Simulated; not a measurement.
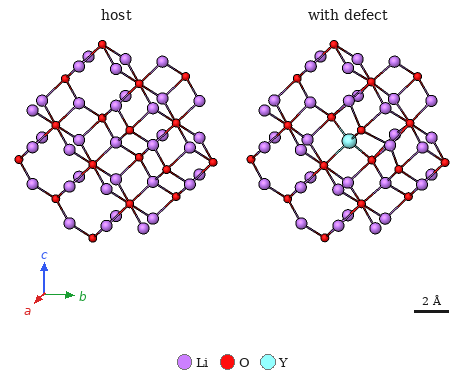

Left: perfect Li2O. Right: the same region with one point defect, after relaxing the atoms in a supercell of 96 sites. A ball-and-stick model of the atoms within 6.0 Å of one point, in a slice 3.4 Å thick across the line of sight, seen slightly off an axis.

Theory: DFT, PBEsol, PAW, plane waves. Settings: plane-wave cutoff 420 eV; k-point mesh 1 × 1 × 1; mesh shifted by (0.25, 0.25, 0.25); collinear spin. Fermi-Dirac smearing of 0.01 eV. A uniform background neutralises the charged cell. The axes drawn are those of the host's conventional cell.

### What kind of defect was made?

A lithium atom is replaced by yttrium.

The charge state of the cell is +1.

### How does the lattice respond?

In the host the Li atom has 4 O at 1.98 Å, 6 Li at 2.29 Å; the Y atom ends with 4 O at 2.09 to 2.19 Å. Of the host's atoms, a lithium atom moves furthest from its site, by 0.32 Å. The Y atom itself moves 0.12 Å from where it was put. The cell's net moment is 1.00 μB.

Limits of the set-up: the cell is charged, on a uniform background, and energies carry no finite-size correction.

Run time: the PBEsol relaxation behind this (96 atoms in its input) took 7.9 s of wall time on one NVIDIA GB200 GPU, with 8 threads of Arm Neoverse V2. The command was `dft run in.yaml --threads 8 --pin off --max-ram 118750MiB --runs-dir r --events-out ev --progress --plain --backend cuda --devices 0, --max-vram 170GiB`. The machine was shared, and the program was a development build.
